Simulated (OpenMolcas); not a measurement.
C₂HClF₂: excited-state calculation (part 1 of 4)

The run: excited-state calculation of C₂HClF₂. Method and program: CASSCF/ANO-XS-VDZ, DKH2 (OpenMolcas 26.06).

The geometry comes from this level: PBE0-D4/def2-TZVP.

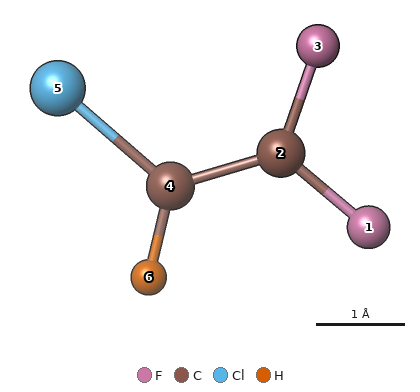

Figure 1. The structure as given in the input (ball-and-stick view, seen on its broad side; atoms are numbered from 1 in the order of the input). Bond lengths as drawn: C–C 1.32 Å, C–Cl 1.71 Å, C–F 1.31 Å and C–H 1.08 Å.

### Input file
```
&GATEWAY
Coord
6
angstrom
F        0.901010      -0.810380       1.342040
C        0.267650      -0.562200       0.220370
F        0.192510      -1.632620      -0.522730
C       -0.218360       0.626770      -0.086550
Cl      -1.039010       0.926430      -1.552100
H       -0.103800       1.452000       0.598970
Basis=ANO-XS-MB
Group=NoSym
&SEWARD
Relativistic=R02E00
&RASSCF
FileOrb=$CurrDir/step1.ScfOrb
Spin=1
Nactel=2 0 0
Inactive=23
Ras2=2
CIRoot=3 3 1
OrbListing=Nothing
>>> COPY $Project.RunFile RUNFIL1
>>> COPY $Project.RasOrb INPORB
&GATEWAY
Coord
6
angstrom
F        0.901010      -0.810380       1.342040
C        0.267650      -0.562200       0.220370
F        0.192510      -1.632620      -0.522730
C       -0.218360       0.626770      -0.086550
Cl      -1.039010       0.926430      -1.552100
H       -0.103800       1.452000       0.598970
Basis=ANO-XS-VDZ
Group=NoSym
RICD
&SEWARD
Relativistic=R02E00
>>> COPY $Project.RunFile RUNFIL2
&EXPBAS
&RASSCF
FileOrb=$Project.ExpOrb
Spin=1
Nactel=2 0 0
Inactive=23
Ras2=2
CIRoot=3 3 1
OrbListing=Nothing
OrbAppear=Compact
```

Machine: 1 thread of Arm Neoverse V2, 24 GiB of memory available, shared host.

Command:
```bash
export MOLCAS_MEM=1860
pymolcas step2.input > step2.log
```

### Log
```
--- Start Module: gateway ---

                                              &GATEWAY

                       available to each process: 1.9 GB of memory, 1 thread

++    Symmetry information:
      ---------------------

                    Character Table for C1

                             E
                    a        1  x, y, xy, Rz, z, xz, Ry, yz, Rx, I
--

++    Basis set information:
      ----------------------

      Basis set label: F.ANO-XS...2S1P.

      Electronic valence basis set:
      ------------------
      Associated Effective Charge   9.000000 au
      Associated Actual Charge      9.000000 au
      Nuclear Model: Finite nucleus - Gaussian distribution
        Gaussian exponent, Xi/bohr**(-2):  5.35469E+08

      Shell  nPrim  nBasis  Cartesian Spherical Contaminant
         s       8       2        X
         p       4       1        X

      Basis set label: C.ANO-XS...2S1P.

      Electronic valence basis set:
      ------------------
      Associated Effective Charge   6.000000 au
      Associated Actual Charge      6.000000 au
      Nuclear Model: Finite nucleus - Gaussian distribution
        Gaussian exponent, Xi/bohr**(-2):  6.80775E+08

      Shell  nPrim  nBasis  Cartesian Spherical Contaminant
         s       8       2        X
         p       4       1        X

      Basis set label: F.ANO-XS...2S1P.

      Electronic valence basis set:
      ------------------
      Associated Effective Charge   9.000000 au
      Associated Actual Charge      9.000000 au
      Nuclear Model: Finite nucleus - Gaussian distribution
        Gaussian exponent, Xi/bohr**(-2):  5.35469E+08

      Shell  nPrim  nBasis  Cartesian Spherical Contaminant
         s       8       2        X
         p       4       1        X

      Basis set label: C.ANO-XS...2S1P.

      Electronic valence basis set:
      ------------------
      Associated Effective Charge   6.000000 au
      Associated Actual Charge      6.000000 au
      Nuclear Model: Finite nucleus - Gaussian distribution
        Gaussian exponent, Xi/bohr**(-2):  6.80775E+08

      Shell  nPrim  nBasis  Cartesian Spherical Contaminant
         s       8       2        X
         p       4       1        X

      Basis set label: CL.ANO-XS...3S2P.

      Electronic valence basis set:
      ------------------
      Associated Effective Charge  17.000000 au
      Associated Actual Charge     17.000000 au
      Nuclear Model: Finite nucleus - Gaussian distribution
        Gaussian exponent, Xi/bohr**(-2):  3.84638E+08

      Shell  nPrim  nBasis  Cartesian Spherical Contaminant
         s      11       3        X
         p       7       2        X

      Basis set label: H.ANO-XS...1S.

      Electronic valence basis set:
      ------------------
      Associated Effective Charge   1.000000 au
      Associated Actual Charge      1.000000 au
      Nuclear Model: Finite nucleus - Gaussian distribution
        Gaussian exponent, Xi/bohr**(-2):  2.12482E+09

      Shell  nPrim  nBasis  Cartesian Spherical Contaminant
         s       4       1        X
--

++    Molecular structure info:
      -------------------------

                    ************************************************
                    **** Cartesian Coordinates / bohr, angstrom ****
                    ************************************************

     Center  Label                x              y              z                     x              y              z
        1      F1               1.702662      -1.531396       2.536088              0.901010      -0.810380       1.342040
        2      C2               0.505785      -1.062404       0.416439              0.267650      -0.562200       0.220370
        3      F3               0.363791      -3.085205      -0.987817              0.192510      -1.632620      -0.522730
        4      C4              -0.412641       1.184424      -0.163556             -0.218360       0.626770      -0.086550
        5      CL5             -1.963444       1.750699      -2.933044             -1.039010       0.926430      -1.552100
        6      H6              -0.196154       2.743882       1.131889             -0.103800       1.452000       0.598970

                    ***************************************
                    *    InterNuclear Distances / bohr    *
                    ***************************************

               1 F1            2 C2            3 F3            4 C4            5 CL5           6 H6
    1 F1       0.000000
    2 C2       2.478988        0.000000
    3 F3       4.077352        2.466540        0.000000
    4 C4       4.374730        2.495623        4.417236        0.000000
    5 CL5      7.356894        5.022915        5.708406        3.224240        0.000000
    6 H6       4.884187        3.936039        6.227756        2.038861        4.542402        0.000000

                    *******************************************
                    *    InterNuclear Distances / angstrom    *
                    *******************************************

               1 F1            2 C2            3 F3            4 C4            5 CL5           6 H6
    1 F1       0.000000
    2 C2       1.311824        0.000000
    3 F3       2.157642        1.305237        0.000000
    4 C4       2.315007        1.320627        2.337501        0.000000
    5 CL5      3.893101        2.658012        3.020758        1.706194        0.000000
    6 H6       2.584600        2.082862        3.295587        1.078919        2.403735        0.000000

                    **************************************
                    *    Valence Bond Angles / degree    *
                    **************************************
                          Atom centers                 Phi
                      1 F1       2 C2       3 F3       111.07
                      1 F1       2 C2       4 C4       123.14
                      3 F3       2 C2       4 C4       125.79
                      2 C2       4 C4       6 H6       120.12

           ***************************************************************
           *              Valence Dihedral Angles / degree               *
           ***************************************************************
                    Atom centers                       Phi1     Phi2     Theta
           1 F1       2 C2       4 C4       6 H6        123.14   120.12    -0.00
           3 F3       2 C2       4 C4       6 H6        125.79   120.12   180.00
--

            Nuclear Potential Energy            213.57487383 au

--- Stop Module: gateway /rc=_RC_ALL_IS_WELL_ ---

--- Start Module: seward ---

                                              &SEWARD

                       available to each process: 1.9 GB of memory, 1 thread

               SEWARD will generate:
                  Multipole Moment integrals up to order  2
                  Kinetic Energy integrals
                  Nuclear Attraction integrals (finite nuclei - Gaussian type)
                  One-Electron Hamiltonian integrals
                  Velocity integrals
                  Relativistic Douglas-Kroll-Hess integrals:
                    - Parametrization         : EXP
                    - DKH order of Hamiltonian: 2
                    - DKH order of Properties : 0
                         - multipole moment operators
                         - electric potential operators
                         - contact operators
                  Orbital angular momentum around ( -0.2907  -0.2272  -0.7040 )
                  Velocity quadrupole around ( -0.2907  -0.2272  -0.7040 )
                  Two-Electron Repulsion integrals

                   Integrals are discarded if absolute value <: 1.00E-14
                   Integral cutoff threshold is set to       <: 1.00E-16

            Nuclear Potential Energy            213.57487383 au

      Basis set specifications :
      Symmetry species         a
      Basis functions           30

--- Stop Module: seward /rc=_RC_ALL_IS_WELL_ ---

--- Start Module: rasscf ---

                                              &RASSCF

                       available to each process: 1.9 GB of memory, 1 thread

      Header of the ONEINT file:
      --------------------------

      OrdInt status: non-squared

      Cartesian coordinates in angstrom:
      -----------------------------------------------------
      No.  Label        X            Y            Z
      -----------------------------------------------------
       1   F1         0.90101000  -0.81038000   1.34204000
       2   C2         0.26765000  -0.56220000   0.22037000
       3   F3         0.19251000  -1.63262000  -0.52273000
       4   C4        -0.21836000   0.62677000  -0.08655000
       5   CL5       -1.03901000   0.92643000  -1.55210000
       6   H6        -0.10380000   1.45200000   0.59897000
      -----------------------------------------------------
      Nuclear repulsion energy =  213.57487383

++    Wave function specifications:
      -----------------------------

      Number of closed shell electrons          46
      Number of electrons in active shells       2
      Max number of holes in RAS1 space          0
      Max nr of electrons in RAS3 space          0
      Number of inactive orbitals               23
      Number of active orbitals                  2
      Number of secondary orbitals               5
      Spin quantum number                      0.0
      State symmetry                             1
--

++    Orbital specifications:
      -----------------------

      Symmetry species                           1
                                                 a
      Frozen orbitals                            0
      Inactive orbitals                         23
      Active orbitals                            2
      RAS1 orbitals                              0
      RAS2 orbitals                              2
      RAS3 orbitals                              0
      Secondary orbitals                         5
      Deleted orbitals                           0
      Number of basis functions                 30
--

++    CI expansion specifications:
      ----------------------------

      Number of CSFs                             3
      Number of spin combinations                3
      Number of determinants                     4
      Number of root(s) required                 3
      Root chosen for geometry opt.              3
      CI roots used                              1     2     3
      weights                                0.333 0.333 0.333
      highest root included in the CI            3
      max. size of the explicit Hamiltonian      3
--

++    Optimization specifications:
      ----------------------------

      RASSCF algorithm: Conventional
      Maximum number of macro iterations       200
      Maximum number of SX iterations          100
      Threshold for RASSCF energy            1.000E-08
      Threshold for max MO rotation          1.000E-01
      Threshold for max BLB element          1.000E-04
      Level shift parameter                  5.000E-01
      Make Quasi-Newton update
--

      The MO-coefficients are taken from the file:
      step1.ScfOrb
      Title: SCF orbitals

      Total molecular charge    0.00

      ************************************************************************************************************************
      *                                            Wave function control section                                             *
      ************************************************************************************************************************

                                         RASSCF iterations: Energy and convergence statistics
                                         ----------------------------------------------------

          iter iter root      energy       change     param      element    value   shift minimum  type update hh:mm:ss
 Nr of preliminary CI iterations:   1
        1   1    6    0  -735.42725883    0.00E+00   1.17E-01*  21  26 1  1.16E-01*  0.23   0.00    SX    NO    0:00:00
        2   1    5    0  -735.45240447   -2.51E-02*  4.19E-02   22  24 1 -2.67E-02*  0.20   0.00    SX    NO    0:00:00
        3   1    4    0  -735.45495304   -2.55E-03*  2.71E-02   22  24 1 -1.72E-02*  0.20   0.00    SX    NO    0:00:00
        4   1    4    0  -735.45583270   -8.80E-04*  1.78E-02   22  24 1 -1.12E-02*  0.20   0.00    SX    NO    0:00:00
        5   1    4    0  -735.45625845   -4.26E-04*  2.52E-02   22  24 1 -7.90E-03*  0.20   2.50    LS   YES    0:00:00
        6   1    4    0  -735.45661879   -3.60E-04*  1.88E-02   21  26 1 -3.98E-03*  0.19   1.77    LS   YES    0:00:00
        7   1    4    0  -735.45670298   -8.42E-05* -1.56E-03   21  26 1 -2.33E-03*  0.20   1.04    QN   YES    0:00:00
        8   1    4    0  -735.45671853   -1.56E-05* -9.21E-04   21  26 1 -1.27E-03*  0.20   1.59    LS   YES    0:00:00
        9   1    4    0  -735.45672102   -2.49E-06* -5.85E-04   21  26 1 -6.42E-04*  0.20   1.00    QN   YES    0:00:00
       10   1    3    0  -735.45672207   -1.04E-06* -2.53E-04   16  24 1  1.60E-04*  0.20   1.10    QN   YES    0:00:00
       11   1    3    0  -735.45672217   -9.81E-08* -1.83E-04   16  24 1  7.40E-05   0.20   1.72    LS   YES    0:00:00
       12   1    3    0  -735.45672219   -2.10E-08*  1.08E-04   21  26 1  5.02E-05   0.20   1.00    QN   YES    0:00:00
       13   1    3    0  -735.45672220   -1.25E-08*  3.10E-05   23  28 1  1.99E-05   0.20   1.40    QN   YES    0:00:00
       14   1    3    0  -735.45672220   -1.75E-09  -6.54E-06   19  28 1  3.83E-06   0.20   1.12    QN   YES    0:00:00
      Convergence after 14 iterations
       15   1    3    0  -735.45672220   -1.05E-10  -6.54E-06   19  28 1  1.83E-06   0.20   1.12    QN   YES    0:00:00

      ************************************************************************************************************************
                                                      Wave function printout:
                       occupation of active orbitals, and spin coupling of open shells (u,d: Spin up or down)
      ************************************************************************************************************************

      Note: transformation to natural orbitals
      has been made, which may change the order of the CSFs.

      printout of CI-coefficients larger than  0.05 for root  1
      energy=    -735.768318
      conf/sym  11     Coeff  Weight
             1  20   0.38287 0.14659
             2  ud   0.83211 0.69241
             3  02   0.40125 0.16100

      printout of CI-coefficients larger than  0.05 for root  2
      energy=    -735.400225
      conf/sym  11     Coeff  Weight
             1  20  -0.77800 0.60529
             2  ud   0.05624 0.00316
             3  02   0.62574 0.39155

      printout of CI-coefficients larger than  0.05 for root  3
      energy=    -735.201623
      conf/sym  11     Coeff  Weight
             1  20   0.49812 0.24812
             2  ud  -0.55175 0.30443
             3  02   0.66892 0.44745

      Natural orbitals and occupation numbers for root  1
      sym 1:   0.077149   1.922851

      Natural orbitals and occupation numbers for root  2
      sym 1:   1.214080   0.785920

      Natural orbitals and occupation numbers for root  3
      sym 1:   0.067811   1.932189

      ************************************************************************************************************************
      *                                                    Final results                                                     *
      ************************************************************************************************************************

++    Final optimization conditions:
      ------------------------------

      Average CI energy                            -735.45672220
      RASSCF energy for state  3                   -735.20162342
      Super-CI energy                                -0.00000000
      RASSCF energy change                           -0.00000000
      Max change in MO coefficients               5.304E-06
      Max non-diagonal density matrix element    -6.539E-06
      Maximum BLB matrix element                  1.826E-06
      (orbital pair  19,  28 in symmetry   1)
      Norm of electronic gradient            1.226E-01
--
```

The OpenMolcas run behind this (6 atoms in its input) took 5.1 s of wall time on one thread of Arm Neoverse V2. The machine was shared with other jobs.
